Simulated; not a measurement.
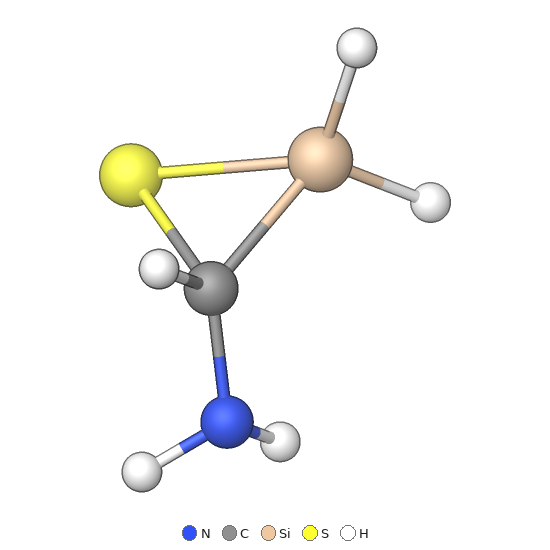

The picture shows the input geometry.

Input file:

```yaml
crystal:
  periodic: [false, false, false]
  atoms:
    - {symbol: N, position_ang: [0.154028, 1.467376, 0.396824]}
    - {symbol: C, position_ang: [0.296713, 0.340078, -0.420105]}
    - {symbol: Si, position_ang: [0.020806, -1.394374, 0.133644]}
    - {symbol: S, position_ang: [-1.300691, -0.511988, -1.206560]}
    - {symbol: H, position_ang: [-0.443984, 1.319115, 1.196831]}
    - {symbol: H, position_ang: [-0.149122, 2.293088, -0.102021]}
    - {symbol: H, position_ang: [0.991946, 0.498619, -1.238804]}
    - {symbol: H, position_ang: [0.927204, -2.475727, -0.317308]}
    - {symbol: H, position_ang: [-0.408400, -1.582385, 1.540499]}
basis:
  gaussian: {orbitals: def2-SVP}
hamiltonian: {xc: {name: BLYP}, dispersion: d3bjatm}
md: {timestep: 1 fs, n_steps: 20, ensemble: nvt_nose_hoover, temperature: 500, initial_velocities: maxwell_boltzmann, seed: 177}
```

It was started with:

```sh
dft run in.yaml --threads 2 --pin off --events-out ev --progress --plain --max-ram 4352MiB
```

Output (its end):

```
mean field -21311.61793428 eV, -783.1875135515 hartree, gradient 2.3e-5 eV, S^2 0.000000; 1 other end points of the search recorded, 0 dependent functions left out
the calculation of the forces begins
reference -21311.61826802 eV, -783.1875258161 hartree; 24, 24 occupied and 65, 65 virtual orbitals, 1021 factors
md step    20: t =    20.00 fs  T =   304.2 K  F+E_penalty+E_count = -21312.07961205 eV  E_kin = 0.275203 eV  conserved = -21311.80842892 eV  (30 SCF iters, 3 dispersion substeps)
Total energy: -21312.07994579 eV, -783.2044921610 hartree
Atom 0 at     0.131218     1.562154     0.362306 Å, force     0.998417     0.380690    -0.761682 eV/Å
Atom 1 at     0.367078     0.415099    -0.331146 Å, force     0.222719    -2.243115    -0.329557 eV/Å
Atom 2 at     0.005053    -1.456279     0.121664 Å, force     0.474822     0.319033     0.435382 eV/Å
Atom 3 at    -1.317320    -0.523304    -1.213601 Å, force    -0.404612    -0.227574    -0.180573 eV/Å
Atom 4 at    -0.212958     1.551686     1.296611 Å, force    -0.582651    -0.179864     0.967373 eV/Å
Atom 5 at    -0.139199     2.367222    -0.192479 Å, force    -0.117862     0.431914    -0.006793 eV/Å
Atom 6 at     1.071872     0.411668    -1.198851 Å, force    -0.329829     0.605192     0.370811 eV/Å
Atom 7 at     0.965390    -2.524682    -0.425650 Å, force    -0.251853     0.501478     0.172318 eV/Å
Atom 8 at    -0.321126    -1.879420     1.576942 Å, force    -0.009152     0.412245    -0.667278 eV/Å
Dipole moment:     0.220146     0.374680     0.318823 e Å
```

Self-consistency was reached.

The calculation behind this (9 atoms in its input) took 29 s of wall time on 2 threads of Intel Xeon 6975P-C. The host was shared, so the time is rough. The program was a development build.
